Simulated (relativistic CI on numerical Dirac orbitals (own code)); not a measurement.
## Cr³⁺: relativistic CI calculation

System: Cr³⁺.
Method: Dirac-Coulomb-Breit CI, KLI orbitals optimised for each configuration, model QED (radiative potential, 1s self-energy scaled to tabulated hydrogen-like ionisation energies), valence Slater integrals scaled by 0.7, multiplet model of core-to-valence dipole absorption in a parametric crystal field (relativistic CI on numerical Dirac orbitals, in-house).

Input:
```
atom Cr  Z=24  charge=3  electrons=21
nucleus A=52  rms_radius_fm=3.6452
hamiltonian dirac-coulomb  breit=on  qed=on  c_scale=1
orbitals kli  potential=per-configuration
slater_scale 0.7
correlation none
mixing on
configurations
  [Ar] 3d3
  [He] 2s2 2p5 3s2 3p6 3d4
end
absorption L2,3 T=300 lorentz=0.4 gauss=0.3
crystal_field Oh 10Dq=19900
```

The run was one of a batch that the task file lists, launched with:
```bash
python <driver script> task.json out
```

The program writes its results to a structured record and prints no log; tables and figures of this report are taken from that record.

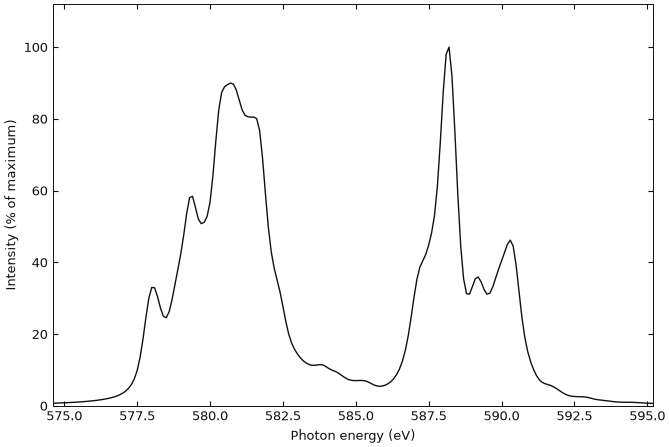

Fig. 1: L₂,₃ X-ray absorption of Cr³⁺, [Ar] 3d³, in a field of Oh symmetry with 10Dq = 19,900 cm⁻¹. Multiplet model: relativistic Dirac–Coulomb–Breit theory, one configuration a step, Slater integrals scaled by 0.7, 300 K, Voigt broadening (Lorentzian 0.4 eV, Gaussian 0.3 eV full widths), computed with a radial Dirac CI code. The main maxima lie at 578.0 eV (33), 579.4 eV (58), 580.7 eV (90), 588.2 eV (100), 589.2 eV (36) and 590.3 eV (46), heights in % of the largest; the centroid is at 583.9 eV. The ground state has S = 1.50.

Summary:

- outcome: converged
- hardware: 1 CPU thread, shared host
- CPU time: 1.2 s

Remarks:

Caveats: free-ion energies, so absolute edge positions are off by a few eV from solids.
